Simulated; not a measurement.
System: NaErH, space group R-3m (No. 166), 12 atoms in the cell, a structure borrowed from another compound.

```yaml
crystal:
  lattice:
    - [0.00000, 6.16970, 0.00000]
    - [3.56208, 0.00000, 0.00000]
    - [-1.78104, 1.02828, 8.71355]
  atoms:
    - { symbol: H, position: [0.40100, 0.79700, 0.59400] }
    - { symbol: H, position: [0.90100, 0.29700, 0.59400] }
    - { symbol: H, position: [0.09900, 0.70300, 0.40600] }
    - { symbol: H, position: [0.59900, 0.20300, 0.40600] }
    - { symbol: Na, position: [0.30535, 0.08395, 0.16790] }
    - { symbol: Na, position: [0.80535, 0.58395, 0.16790] }
    - { symbol: Na, position: [0.19465, 0.41605, 0.83210] }
    - { symbol: Na, position: [0.69465, 0.91605, 0.83210] }
    - { symbol: Er, position: [0.44139, 0.67585, 0.35169] }
    - { symbol: Er, position: [0.94139, 0.17585, 0.35169] }
    - { symbol: Er, position: [0.05862, 0.82415, 0.64831] }
    - { symbol: Er, position: [0.55861, 0.32416, 0.64831] }
```

Method: DFT with PBE, PAW plane waves, no spin polarisation, 3×5×2 k mesh, Gaussian smearing of 0.013 eV.

What Bader charges does it give?

The Bader charges are Na +0.50 e, Er +0.44 e and H −0.94 e. Summed over the cell, Na gives up most (2.0 e) and H takes most (3.7 e). Er has the largest basins, 25.2 Å³ on average, and H the smallest, 9.9 Å³.

The open f shell carries no moment in this run, so this isn't likely the ground state. This magnetic state lies 421 meV an atom above the lowest one found. The structure was built from a prototype or by substitution, so it need not be a known phase. The atoms aren't at rest in this cell (largest force 3.1 eV/Å), so the relaxed material can differ. The cell is at 17 GPa in this functional. Spin-orbit coupling is left out, which matters for Er.

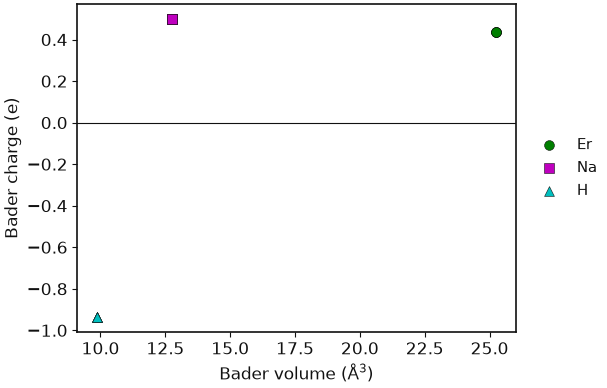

Bader charges of the atoms (positive: electrons lost), against the volumes of their basins.

Time and hardware: the run behind this (12 atoms in its input) took 87 s on 2 threads (processor not recorded). The program was a development build.
